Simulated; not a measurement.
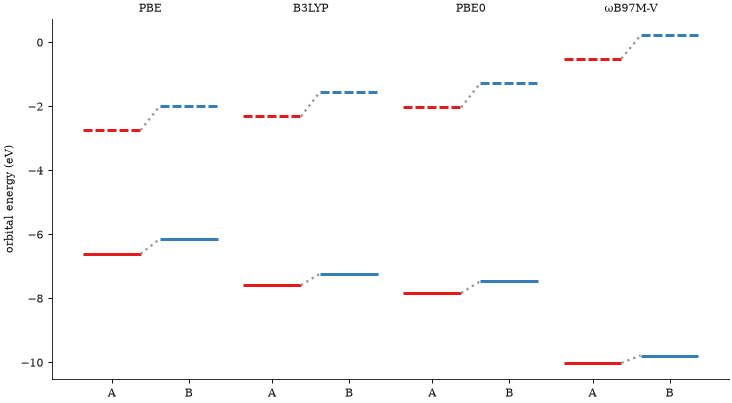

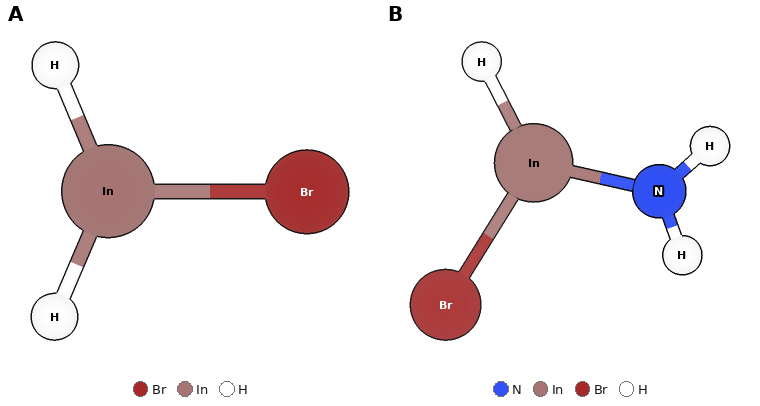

One change: A, InH₂Br (SMILES [Br][InH2]), becomes B, InNH₃Br (SMILES [NH2][InH][Br]). H on In is replaced by NH₂. HOMO (solid) and LUMO (dashed) computed in def2-TZVPP at PBE0-D4/def2-TZVP geometries, both minima by their frequencies, gas phase. Empty levels above zero depend strongly on the basis.

What does the change do to HOMO and LUMO?

Answer. PBE: the HOMO rises by 0.47 eV, the LUMO rises by 0.76 eV, and the separation goes from 3.86 to 4.16 eV. B3LYP: the HOMO rises by 0.36 eV, the LUMO rises by 0.77 eV, and the separation goes from 5.27 to 5.68 eV. PBE0: the HOMO rises by 0.37 eV, the LUMO rises by 0.76 eV, and the separation goes from 5.80 to 6.19 eV. ωB97M-V: the HOMO rises by 0.23 eV, the LUMO rises by 0.73 eV, and the separation goes from 9.50 to 10.00 eV.

Do the functionals agree on the effect?

Answer. They agree on the direction for both levels; the HOMO shift lies between 0.23 and 0.47 eV and the LUMO shift between 0.73 and 0.77 eV, while the separations themselves differ by up to 5.8 eV between functionals.

Caveats: core potentials past krypton; spin-orbit coupling is left out, and with In it can shift these values.
